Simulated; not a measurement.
# ClGe₂H₅N₂ (SMILES [NH2][Ge]1([Cl])[NH][GeH2]1): what the fields show

Input file:

```
crystal:
  periodic: [false, false, false]
  atoms:
    - { symbol: "N", position_ang: [-0.7647, -1.9259, -0.0452] }
    - { symbol: Ge, position_ang: [0.5835, -0.7003, 0.2815] }
    - { symbol: Cl, position_ang: [2.5809, -1.457, 0.296] }
    - { symbol: "N", position_ang: [0.5566, 0.7629, -0.8857] }
    - { symbol: Ge, position_ang: [0.0796, 1.6024, 0.7015] }
    - { symbol: H, position_ang: [-1.6989, -1.3228, 0.0528] }
    - { symbol: H, position_ang: [-0.719, -2.1417, -1.0616] }
    - { symbol: H, position_ang: [-0.3783, 0.6729, -1.4109] }
    - { symbol: H, position_ang: [-1.4252, 1.9813, 0.8425] }
    - { symbol: H, position_ang: [1.2685, 2.4769, 1.2319] }
basis:
  gaussian: { orbitals: def2-SVP }
hamiltonian:
  xc: b3lyp
  dispersion: d4
relax:
  f_tol: 0.015
  max_steps: 40
output:
  orbitals: {}
```

Launched as:

```sh
dft run input.yaml --threads 2 --pin off --max-ram 3072MiB --backend cpu --events-out ev --progress --plain --runs-dir out
```

The fields are those of the run's last geometry, not of the input's.

The calculation used RKS B3LYP-D4/def2-SVP.

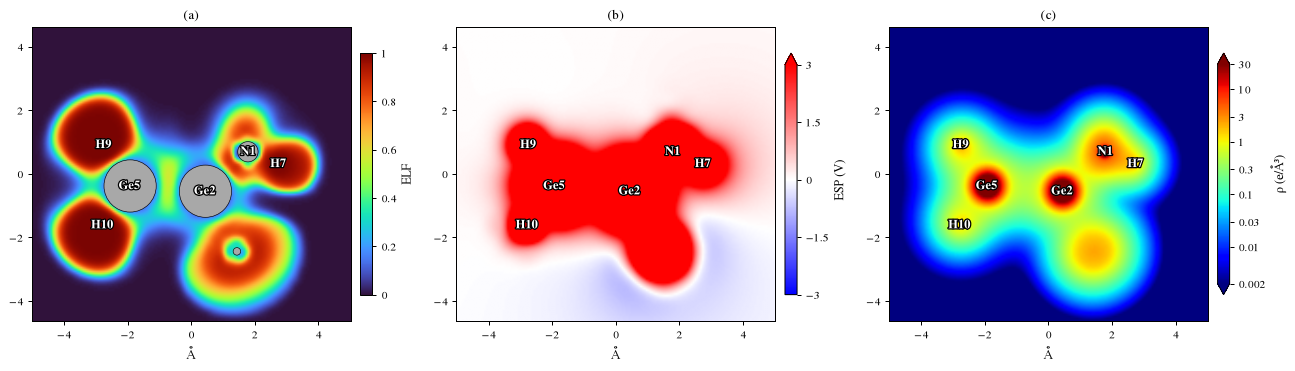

Figure 1. (a) ELF; (b) molecular electrostatic potential; (c) total electron density on the plane of atoms Ge2, Ge5 and H9. Grey discs cover the atomic cores in the ELF map.

Read the bonding off the picture.

Answer. Atoms in the plane: N, Ge and H. Ge–N (1.82 Å): the density is about 0.99 e/Å³ at the midpoint; the ELF peaks at about 0.85 in the valence shell of N, 0.6 Å from its nucleus, and is about 0.50 at the midpoint. Ge–Ge (2.38 Å): the density is about 0.5 e/Å³ at the midpoint; the ELF reaches about 0.50 near the midpoint. N–H (1.02 Å): the density is about 2.8 e/Å³ at the midpoint; the ELF climbs to about 1 towards the hydrogen, as it does in any bond to H: a covalent bond by its length. Ge–H (1.55 Å): the density is about 1 e/Å³ at the midpoint; the ELF climbs to about 1 towards the hydrogen. The ELF also peaks beside Cl3, away from the bonds: lone-pair regions. In this plane, outside the dense part of the molecule, the potential is most negative (−0.8 V) near Cl3, which lies off the plane.

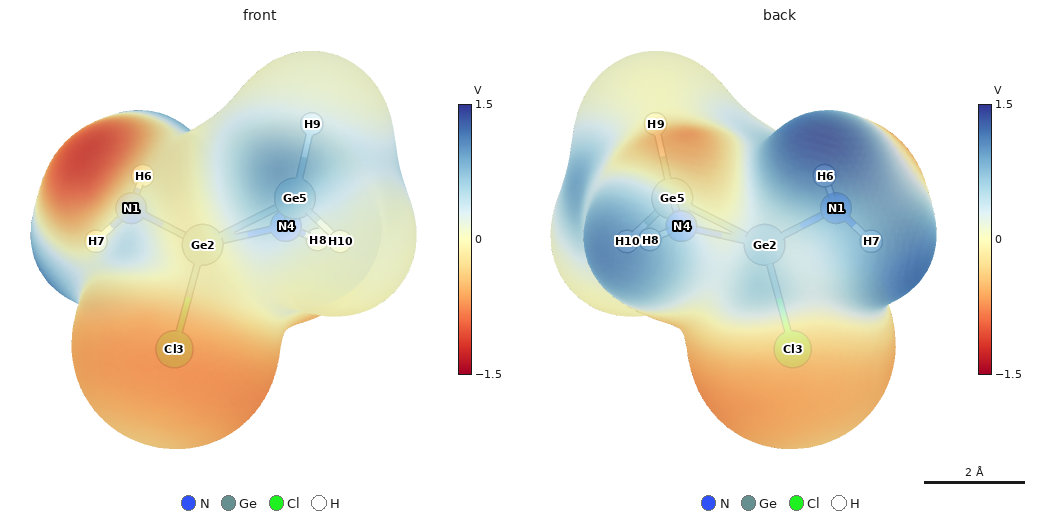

Figure 2. The electrostatic potential painted on the density surface at 0.001 e/bohr³, seen from the front and from behind; red is negative and blue positive.

Which sites attract a positive test charge, and which a negative one?

Answer. A positive charge is drawn to the negative regions and a negative charge to the positive ones. The most negative region (about −1.1 V) lies over N1, the most positive (about +1.3 V) over H6. N1 is a likely acceptor of a hydrogen bond.

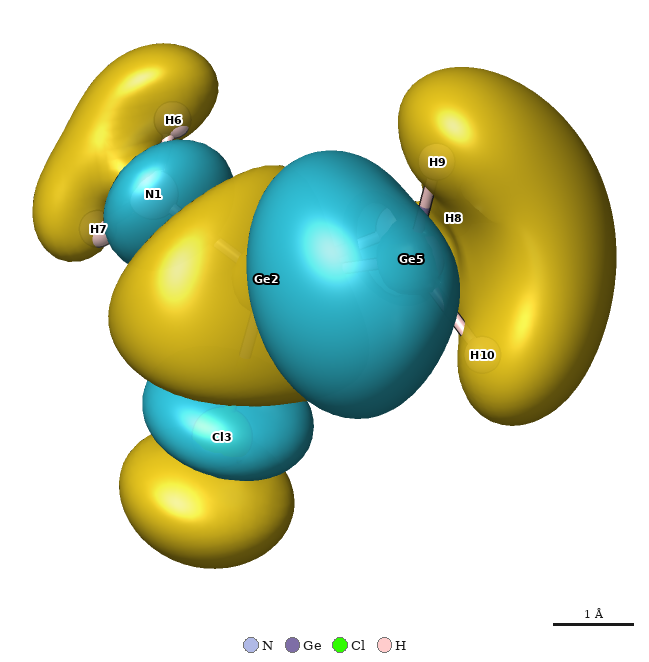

Figure 3. The LUMO at ±0.05 Å⁻³ᐟ² (yellow and cyan are the two phases), seen at a tilt.

Describe this orbital and give its energy.

Answer. Its weight (Hirshfeld) is mainly on Ge5 (about 40 %), Ge2 (about 25 %), Cl3 (about 15 %) and N1 (about 5 %). Its energy is −1.46 eV.

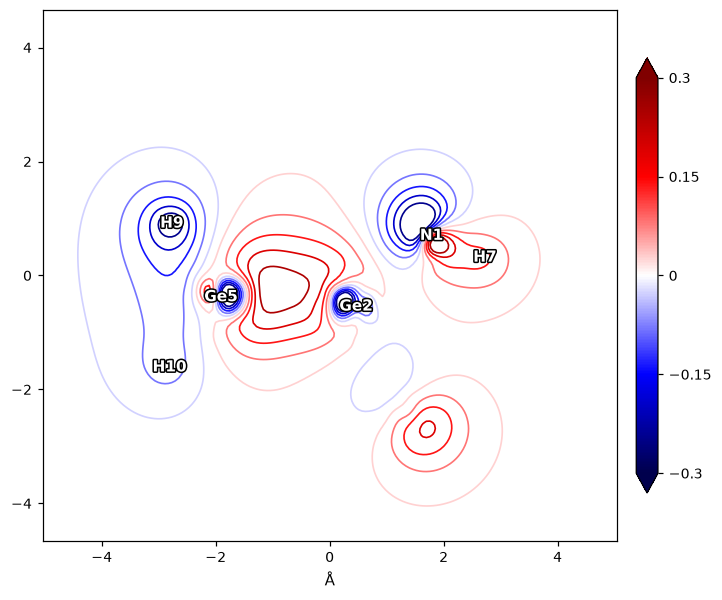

Figure 4. The HOMO on the plane of atoms Ge2, Ge5 and H9 (values in Å⁻³ᐟ²; the overall sign is arbitrary).

What is the character of this orbital?

Answer. Its weight (Hirshfeld) is mainly on Ge5 (about 25 %), Ge2 (about 20 %), N1 (about 20 %) and N4 (about 15 %). Its energy is −6.64 eV.

The B3LYP-D4/def2-SVP relaxation behind this (10 atoms in its input) took 70 s of wall time on 2 threads of Intel Xeon 6975P-C (Granite Rapids), with a peak memory of 0.43 GiB. The host was shared, so the time is rough. The program was a development build.
